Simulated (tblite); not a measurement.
# CH6AlClN− (SMILES C[NH][AlH2-][Cl]): GFN1-xTB

What is the energy difference between two shapes of CH6AlClN− at GFN1-xTB? Input form: a Python script.

Program for the calculation: tblite 0.8.0.

5 further runs of the same task are left out: 5 set aside as unsound or not needed.

## Step 1: The system as given

CH6AlClN− has 10 atoms, charge -1, and is taken as a singlet. As SMILES, `C[NH][AlH2-][Cl]`. The shape was relaxed beforehand at GFN1-xTB. This is one conformer, not always the lowest.

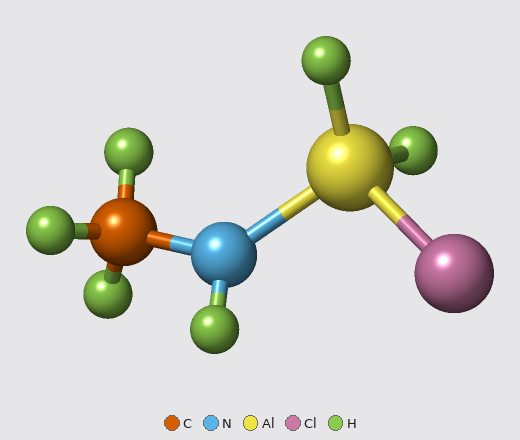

Viewed from a chosen angle; carbon orange, nitrogen blue, aluminium yellow, chlorine pink, hydrogen green.

## Step 2: Vibrational wavenumbers at GFN1-xTB

The input, geom.xyz:

```xyz
10

C     -0.819411     1.202824     0.541984
N     -0.532267    -0.131991     0.003227
Al     1.120699    -0.910996    -0.469112
Cl     0.498412    -2.933764    -1.164417
H      0.104284     1.786172     0.631900
H     -1.509750     1.768747    -0.106851
H     -1.282444     1.154748     1.542590
H     -1.417796    -0.629653    -0.058879
H      1.781474    -0.187121    -1.688302
H      2.056799    -1.118955     0.767860
```

The input, xtb_job.py:

```python
import json
import numpy as np
from tblite.interface import Calculator
from tblite.interface import symbols_to_numbers
from ase.data import atomic_masses

symbols = list(map(str, np.loadtxt("geom.xyz", skiprows=2, usecols=0, dtype=str, ndmin=1)))
numbers = np.array(symbols_to_numbers(symbols))
positions = np.loadtxt("geom.xyz", skiprows=2, usecols=(1, 2, 3), ndmin=2) / 0.529177210903

tb = Calculator("GFN1-xTB", numbers, positions, charge=-1, uhf=0)
tb.set("verbosity", 0)
tb.set("accuracy", 0.01)
res = tb.singlepoint()
h = 0.005  # bohr
n = positions.size
H, D = np.zeros((n, n)), np.zeros((n, 3))
for a in range(n):
    g, d = [], []
    for sign in (1, -1):
        x = positions.ravel().copy()
        x[a] += sign * h
        tb.update(x.reshape(-1, 3))
        y = tb.singlepoint()
        g.append(y.get('gradient').ravel())
        d.append(y.get('dipole'))
    H[a], D[a] = (g[0] - g[1]) / (2 * h), (d[0] - d[1]) / (2 * h)
mass = np.repeat(atomic_masses[numbers], 3)
H = (H + H.T) / 2 / np.sqrt(np.outer(mass, mass))
# project out translations and rotations
com = positions - atomic_masses[numbers] @ positions / atomic_masses[numbers].sum()
T = [np.tile(v, len(numbers)) for v in np.eye(3)] + [np.cross(com, v).ravel() for v in np.eye(3)]
U, sv, _ = np.linalg.svd((np.array(T) * np.sqrt(mass)).T)
Q = U[:, (sv > 1e-3 * sv.max()).sum():]
w, V = np.linalg.eigh(Q.T @ H @ Q)
freq = np.sign(w) * np.sqrt(np.abs(w)) * 5140.487
inten = (((Q @ V).T / np.sqrt(mass)) @ D) ** 2
inten = inten.sum(axis=1) * 974.88
print(f"E = {res.get('energy'):.8f} Eh, max gradient {np.abs(res.get('gradient')).max():.2e} Eh/bohr")
print("mode   frequency/cm^-1   IR/(km/mol)")
for i, (v, s) in enumerate(zip(freq, inten), 1):
    print(f"{i:4d} {v:14.2f} {s:14.3f}")
zpe = freq[freq > 0].sum() / 2 / 219474.63
print(f"imaginary modes: {(freq < -10).sum()}, zero-point energy {zpe:.6f} Eh = {zpe * 2625.4996:.4f} kJ/mol")
out = {k: np.asarray(res.get(k)).tolist() for k in ("energy", "gradient", "charges", "dipole", "orbital-energies", "orbital-occupations")}
out.update(symbols=symbols, positions=(positions * 0.529177210903).tolist(), frequencies=freq.tolist(), intensities=inten.tolist(), zpe=zpe)
json.dump(out, open("results.json", "w"))
```

On the command line:

```bash
$ python xtb_job.py
```

The log of the run:

```text
E = -14.41961868 Eh, max gradient 2.82e-05 Eh/bohr
mode   frequency/cm^-1   IR/(km/mol)
   1         -74.54         57.944
   2          52.44          1.966
   3          99.45          1.321
   4         200.29          3.152
   5         283.67        168.999
   6         358.75        172.574
   7         494.67        223.417
   8         511.89        198.736
   9         546.18          2.621
  10         679.62        584.104
  11         777.46        518.324
  12        1020.69         54.039
  13        1054.70         47.510
  14        1110.12          0.267
  15        1356.83         62.070
  16        1413.68          0.597
  17        1494.42          0.510
  18        1516.01          0.954
  19        1550.14       1013.938
  20        1636.94        242.736
  21        2879.93        104.492
  22        2897.41        124.758
  23        2981.35         50.320
  24        3353.60         24.144
imaginary modes: 1, zero-point energy 0.064404 Eh = 169.0936 kJ/mol
```

It took 0.98 s on 1 thread of Intel Xeon at 2.50GHz (Skylake/Cascade Lake), shared host.

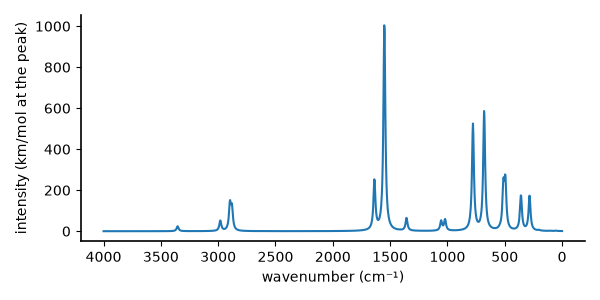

Harmonic infrared spectrum, unscaled, lines broadened by 10 cm⁻¹.

## Step 3: The distorted shape: energy and gradient at GFN1-xTB

The input, job.py:

```python
import json
import numpy as np
from tblite.interface import Calculator

symbols = ["C", "N", "Al", "Cl", "H", "H", "H", "H", "H", "H"]
numbers = np.array([6, 7, 13, 17, 1, 1, 1, 1, 1, 1])
positions = np.array([
    [-0.552210, 0.927887, 0.693767],
    [-0.481780, -0.415563, 0.189637],
    [1.147030, -1.116953, -0.264243],
    [0.915890, -3.075883, -0.986613],
    [0.463330, 1.324737, 0.706987],
    [-1.354270, 1.792230, -0.123880],
    [-0.954020, 0.985457, 1.719817],
    [-1.409650, -0.826913, 0.155107],
    [1.802700, -0.226793, -1.418013],
    [2.088790, -1.163363, 1.025617],
]) / 0.52917721  # angstrom to bohr

calc = Calculator("GFN1-xTB", numbers, positions, charge=-1, uhf=0)
calc.set("verbosity", 0)
calc.set("accuracy", 0.1)
calc.add("spin-polarization", 1.0)
sp = calc.singlepoint()

print(f"Total energy: {sp.get('energy') * 2625.4996:.8f} kJ/mol")
eps = np.atleast_2d(sp.get("orbital-energies")) * 27.211386
occ = np.atleast_2d(sp.get("orbital-occupations"))
filled = occ.sum(axis=0) if eps.shape[0] == 1 else occ[0]
homo = np.nonzero(filled > 0.5)[0].max()
print("  MO   occupation   energy/eV")
for i in range(max(0, homo - 4), min(eps.shape[1], homo + 5)):
    print(f"{i + 1:4d} {filled[i]:10.4f} {eps[0, i]:12.4f}")
mu = sp.get("dipole") * 2.541746
print(f"dipole: {np.linalg.norm(mu):.4f} D, components " + " ".join(f"{c:.4f}" for c in mu))
q = sp.get("charges")
g = sp.get("gradient")
print("atom     charge      dE/dx        dE/dy        dE/dz   (Eh/bohr)")
for i, s in enumerate(symbols):
    print(f"{s:<2}{i + 1:<3} {q[i]:9.4f} {g[i, 0]:12.7f} {g[i, 1]:12.7f} {g[i, 2]:12.7f}")
print(f"gradient norm {np.linalg.norm(g):.6f} Eh/bohr")
out = {k: np.asarray(sp.get(k)).tolist() for k in ("energy", "gradient", "charges", "dipole", "orbital-energies", "orbital-occupations")}
out.update(symbols=symbols, positions=(positions * 0.529177210903).tolist())
json.dump(out, open("results.json", "w"))
```

On the command line:

```bash
$ python job.py
```

The log of the run:

```text
Total energy: -37762.63565034 kJ/mol
  MO   occupation   energy/eV
   9     1.0000      -8.3052
  10     1.0000      -7.6492
  11     1.0000      -6.7722
  12     1.0000      -6.4932
  13     1.0000      -4.8277
  14     0.0000       0.1564
  15     0.0000       1.5261
  16     0.0000       1.9075
  17     0.0000       2.1752
dipole: 9.0771 D, components -5.3988 6.8605 2.4859
atom     charge      dE/dx        dE/dy        dE/dz   (Eh/bohr)
C 1      0.1192    0.0315506   -0.0229072    0.0326207
N 2     -0.5310    0.0173501   -0.0070282   -0.0020278
Al3      0.2178   -0.0251228   -0.0194607   -0.0032752
Cl4     -0.4055    0.0055231    0.0227080    0.0077394
H 5      0.0086    0.0011766   -0.0095704    0.0020933
H 6     -0.1079   -0.0394733    0.0394747   -0.0427214
H 7     -0.0344    0.0053907   -0.0046600    0.0069972
H 8      0.1574    0.0007280   -0.0007683   -0.0017256
H 9     -0.2113    0.0009501    0.0019683   -0.0020944
H 10    -0.2129    0.0019269    0.0002439    0.0023939
gradient norm 0.098625 Eh/bohr
```

It took 0.35 s on 1 thread of Intel Xeon at 2.50GHz (Skylake/Cascade Lake), shared host.

## Step 4: Summary of results

At GFN1-xTB:

| quantity | value |
| --- | --- |
| first shape: total energy | -14.41962 Eh |
| first shape: HOMO energy | -4.66 eV |
| first shape: LUMO energy | 0.51 eV |
| first shape: HOMO–LUMO gap | 5.16 eV |
| first shape: largest force on an atom | 0.002 eV/Å |
| first shape: lowest harmonic wavenumber | 75i cm⁻¹ (imaginary) |
| first shape: highest harmonic wavenumber | 3354 cm⁻¹ |
| distorted shape: total energy | -14.38303 Eh |
| distorted shape: HOMO energy | -4.83 eV |
| distorted shape: LUMO energy | 0.16 eV |
| distorted shape: HOMO–LUMO gap | 4.98 eV |
| distorted shape: largest force on an atom | 3.615 eV/Å |
| energy change with the atoms displaced | 0.996 eV |

**Reading.** With the atoms displaced the energy rises by 1.00 eV (96.1 kJ/mol). 1 mode is imaginary (lowest 75i cm⁻¹): a first-order saddle point. Mulliken charges (distorted shape) run from -0.53 on N2 to +0.22 on Al3.
